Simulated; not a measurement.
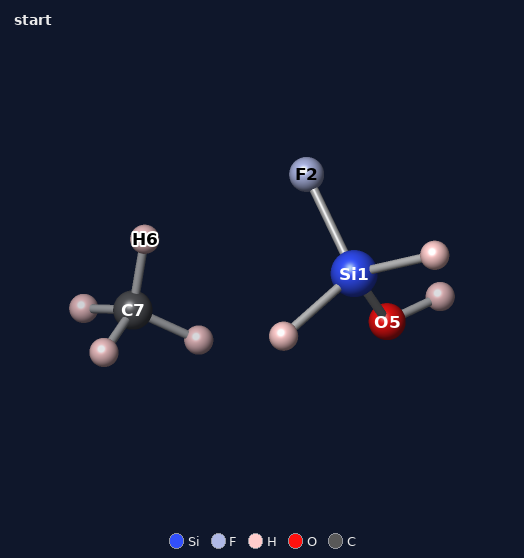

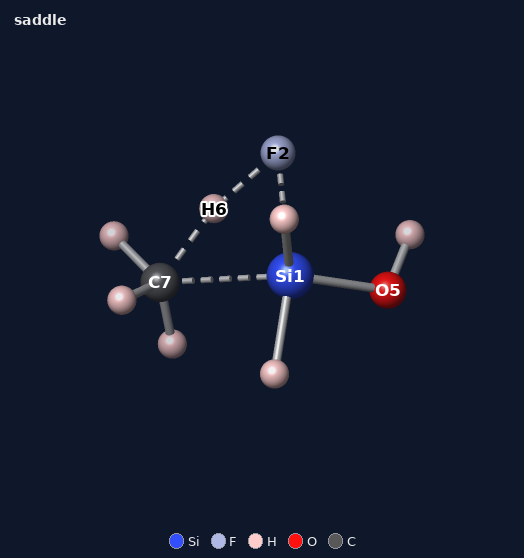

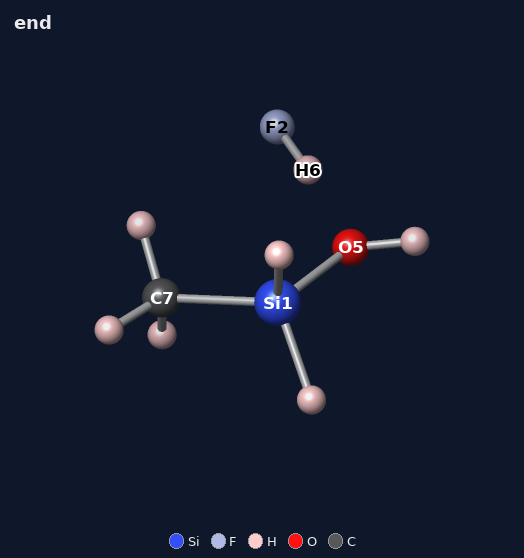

A saddle point and the two end points reached downhill from it. Broken sticks mark bonds that form or break. Charge 0, singlet. Geometries: PBE0-D4/def2-TZVP; all other levels are single points on them, and energies count from the start as drawn. Program: an electronic-structure code. In CBS estimates cores are frozen, and CCSD(T) − MP2 is taken in the smaller basis.

**Which bonds form and which break from start to end?**

Formed: Si1–C7, F2–H6; broken: Si1–F2, H6–C7. At the saddle point Si1···C7 is 2.10 Å, F2···H6 is 1.22 Å, Si1···F2 is 2.01 Å, H6···C7 is 1.31 Å.

Give the electronic barrier and the reaction energy from start to end in eV (no zero-point energy) with CCSD(T)/CBS (MP2 limit from def2-TZVPP and def2-QZVPP plus CCSD(T) − MP2); B3LYP-D4/def2-TZVPP; PBE-QIDH (frozen core)/def2-TZVPP.

| level | barrier | reaction energy |
| --- | --- | --- |
| CCSD(T)/CBS (MP2 limit from def2-TZVPP and def2-QZVPP plus CCSD(T) − MP2) | 3.081 | +1.261 |
| B3LYP-D4/def2-TZVPP | 3.046 | +1.276 |
| PBE-QIDH (frozen core)/def2-TZVPP | 2.978 | +1.214 |

Timing: 6 of the runs behind this (inputs of 11 atoms) took 3.5 to 8 s of wall time each (median 5.4 s), on 4 threads of AMD EPYC. Launch command: `dft run in.yaml --threads 4 --pin off --events-out ev --progress --plain --max-ram 9574MiB`. The hosts were shared, so the times are rough. The program was a development build.
